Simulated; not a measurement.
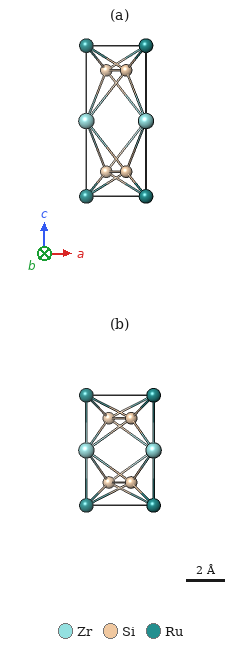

The structure of crystalline ZrSi4Ru (a generated structure, set up in P6/mmm) (coarse preliminary run) before (top) and after (bottom) a relaxation, at one scale.

A ball-and-stick model of the cell of the calculation, seen along the b axis.

Level of theory: DFT PBE, scalar-relativistic, plane waves, PAW.

The input:
```yaml
crystal:
  lattice:
    - [3.70074656, 0.0, 0.0]
    - [-1.85037328, 3.20494053, 0.0]
    - [0.0, 0.0, 8.10617144]
  atoms:
    - { symbol: Zr, position: [0.0, 0.0, 0.5] }
    - { symbol: Si, position: [0.33333333, 0.66666667, 0.83630819] }
    - { symbol: Si, position: [0.33333333, 0.66666667, 0.16369181] }
    - { symbol: Si, position: [0.66666667, 0.33333333, 0.16369181] }
    - { symbol: Si, position: [0.66666667, 0.33333333, 0.83630819] }
    - { symbol: Ru, position: [0.0, 0.0, 0.0] }
basis:
  ecutwfc: 420
kpoints:
  mp_grid: { grid: [6, 6, 2] }
hamiltonian:
  xc: pbe
scf:
  occupations: { method: gaussian, width: 0.1 }
  lower_state_search: "off"
output:
  forces: true
  stress: true
  eigenvalues: true
relax:
  adjacent_minimum: "off"
  f_tol: 0.04
  max_steps: 70
  cell: { stress_tol: 0.4 }
```

Launched with:
```bash
dft run input.yaml --threads 1 --pin off --max-ram 2560MiB --backend cpu --events-out ev --progress --plain --runs-dir out
```

> Summarise the run.

The largest moves relative to the cell, 0.26 Å, are those of Si2, Si3, Si4 and Si5. Si4 goes along +c. Zr and Ru stay in place. The drawn cell changes as follows: a = b 3.701 → 4.173 Å (+12.8 %), c 8.106 → 5.921 Å (−27.0 %); the volume changes by −7.1 %. Some distances before and after: Zr1–Ru6 4.053 → 2.961 Å, Zr1–Si2 3.464 → 2.965 Å, Si2–Si5 2.137 → 2.409 Å, Si2–Ru6 2.515 → 2.706 Å. New near contacts form, among them: Zr1–Ru6 (4.05 → 2.96 Å). The space group stays P6/mmm (No. 191). After 8 accepted moves (10 points after the start) the energy has fallen by 884 meV per atom. The largest force component goes from 2.5 to 0.0027 eV/Å. The pressure goes from 23.75 to 0.06 GPa. At 2 points the geometry stayed and the basis and grid were re-selected for the new cell (energy shift of 3.1 meV per atom at most each time).

Limits of the set-up: the k-point mesh may be coarse for a cell with partly filled bands.

Cost: the PBE cell relaxation behind this (6 atoms in its input) took 27 s of wall time on one thread of Arm Neoverse V2, with a peak memory of 0.38 GiB. The host was shared, and the program was a development build.
